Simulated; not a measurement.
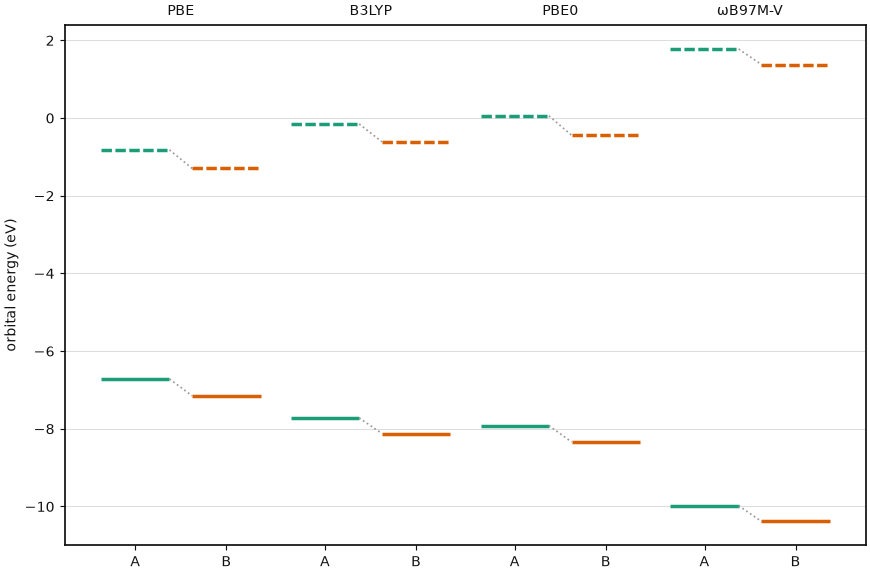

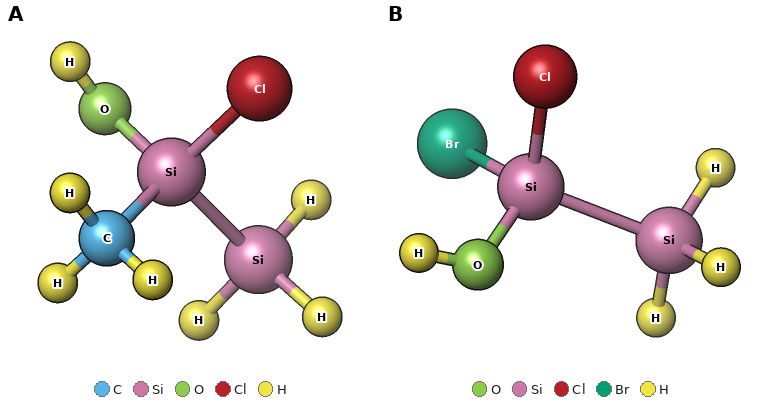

One change: A, CH₇ClOSi₂ (SMILES C[Si@](O)([SiH3])Cl), becomes B, Si₂H₄OBrCl (SMILES O[Si@]([SiH3])(Cl)Br). CH₃ on Si is replaced by Br. HOMO (solid) and LUMO (dashed) computed in def2-TZVPP at PBE0-D4/def2-TZVP geometries, both minima by their frequencies, gas phase. Empty levels above zero depend strongly on the basis.

**What does the change do to HOMO and LUMO?**

PBE: the HOMO falls by 0.44 eV, the LUMO falls by 0.48 eV, and the separation goes from 5.90 to 5.86 eV. B3LYP: the HOMO falls by 0.40 eV, the LUMO falls by 0.46 eV, and the separation goes from 7.57 to 7.51 eV. PBE0: the HOMO falls by 0.43 eV, the LUMO falls by 0.50 eV, and the separation goes from 7.97 to 7.90 eV. ωB97M-V: the HOMO falls by 0.41 eV, the LUMO falls by 0.40 eV, and the separation goes from 11.76 to 11.76 eV.

**Do the functionals agree on the effect?**

They agree on the direction for both levels; the HOMO shift lies between −0.44 and −0.40 eV and the LUMO shift between −0.50 and −0.40 eV, while the separations themselves differ by up to 5.9 eV between functionals.
